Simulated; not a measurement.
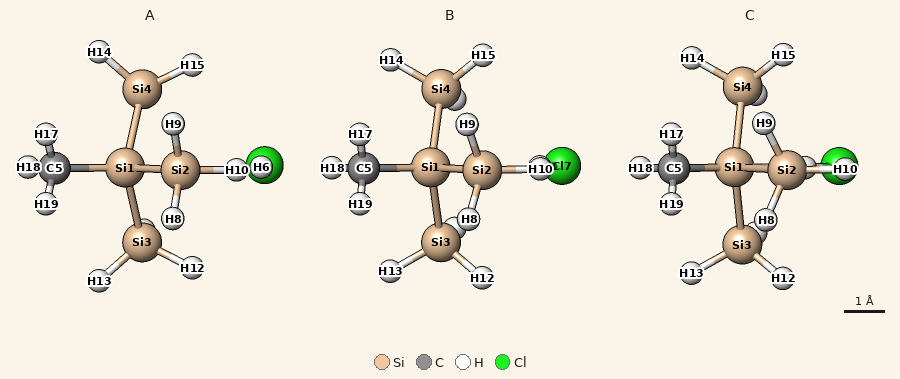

3 geometries from one relaxation of CH13ClSi4 (started from a transition state, displaced along its imaginary mode), in shuffled order. Style: ball-and-stick. Shown from a free direction.

Computed with RKS PBE0-D4/def2-TZVP. Settings: force threshold 0.005 eV/Å; at most 200 steps.

**Put them in the order of the run, from the start to the converged end.**

C, B, A. They are steps 0, 6, 20, at +26.6 kcal/mol, +2.50 kcal/mol relative to the last. The energy falls by 26.6 kcal/mol in 20 geometry steps. Largest force component: 0.8 eV/Å at the start, 0.003 eV/Å at the end. The forces were under the threshold at step 18 (counted from 0), but the run went on from there. An H atom moves most after the best rigid fit: 1.51 Å. By element the largest moves are H 1.51 Å, Cl 0.80 Å, C 0.55 Å, Si 0.38 Å. Near-neighbour distances that change, for instance: H–Si 1.833 → 3.501 Å, H–Si 1.878 → 3.085 Å, Cl–Si 2.842 → 3.954 Å, Cl–Si 3.199 → 3.720 Å. Bond angles that change, for instance: Si–Si–C 86.9° → 109.6°, Si–Si–H 128.8° → 110.2°, Si–Si–H 97.1° → 112.0°. Among other motions, groups turn about Si–Si by about 20°, Si–Si by about 20°.

The PBE0-D4/def2-TZVP run behind this (19 atoms in its input) took 64 s on one NVIDIA H100 GPU, with 4 threads of AMD EPYC 7R13. Launch command: `dft run in.yaml --threads 4 --pin off --events-out ev --progress --plain --max-ram 66560MiB --backend cuda --devices 0, --max-vram 37GiB`. The host and GPU were shared, so the time is rough. The program was a development build.
